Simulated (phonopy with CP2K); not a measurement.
# Atomic motion in the optical modes of MoS₂

A single layer of MoS₂ with a hexagonal cell, 3.2 Å from its lowest to its highest nuclei, a = 3.112 Å in the plane. Drawn are two of the zone-centre modes. The arrows give direction and relative size of each atom's displacement. Modes computed with LDA in CP2K and phonopy by finite displacements in a 1 × 1 × 1 supercell.

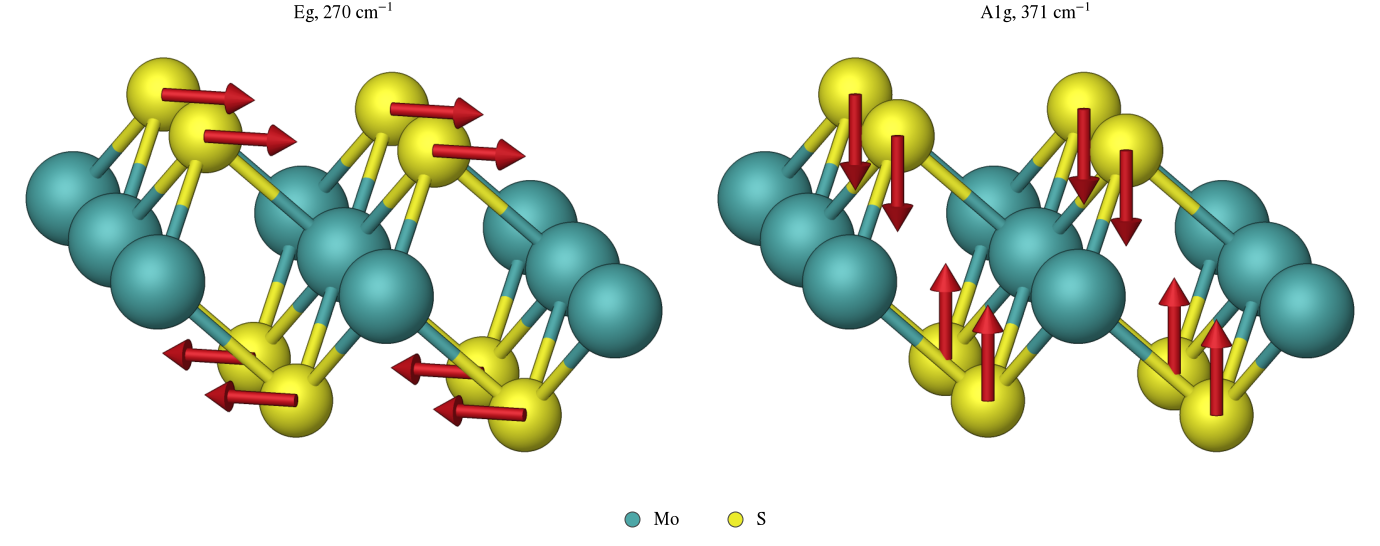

- The Eg mode at 270 cm⁻¹ is twofold, so the motion can also point elsewhere; in it only S atoms move.
- The A1g mode at 371 cm⁻¹: only S atoms move.

Measured cost: 3 min on 2 threads of Arm Neoverse V1, shared host (CP2K, forces on displaced supercells, LDA, MoS2, 3 atoms, k-mesh 15×15×1, basis DZVP-MOLOPT-SR-GTH, supercell 1×1×1).
